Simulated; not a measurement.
# Layer-resolved density of states of Sr/Pb(100)

The density of states of Sr/Pb(100), projected onto the atoms of each layer (PBE, 5 × 5 k-points in the plane). Symbols along the top name the layers, the dashed line is the Fermi level. The brightest or darkest 1 % of values share one colour.

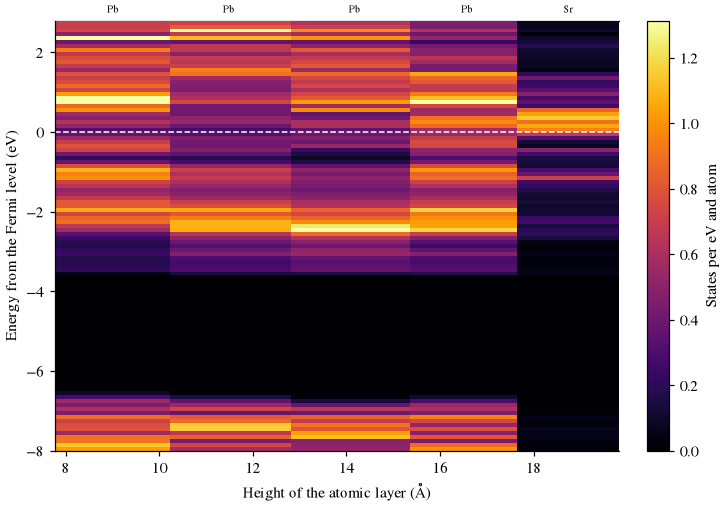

Within 1 eV of the Fermi level the Pb layers at 9.0 and 16.6 Å have the most states, 0.75 per eV and atom, and the Pb layer at 11.5 Å the fewest, 0.45. There is one Sr atom to 49.0 Å² of surface. Sr sits on the upper face alone, in hollows; whether it would rather sit elsewhere isn't told here. The lower face is bare. Only some of the empty bands were computed, so the map stops below the last of them and may lack states near its top. Spin–orbit coupling is left out.

Run time: 4 min on 4 threads of Arm Neoverse V1, shared host (relaxation of atoms and DOS, PBE, SrPb16, 17 atoms, k-mesh 5×5×1, cutoff 420 eV).
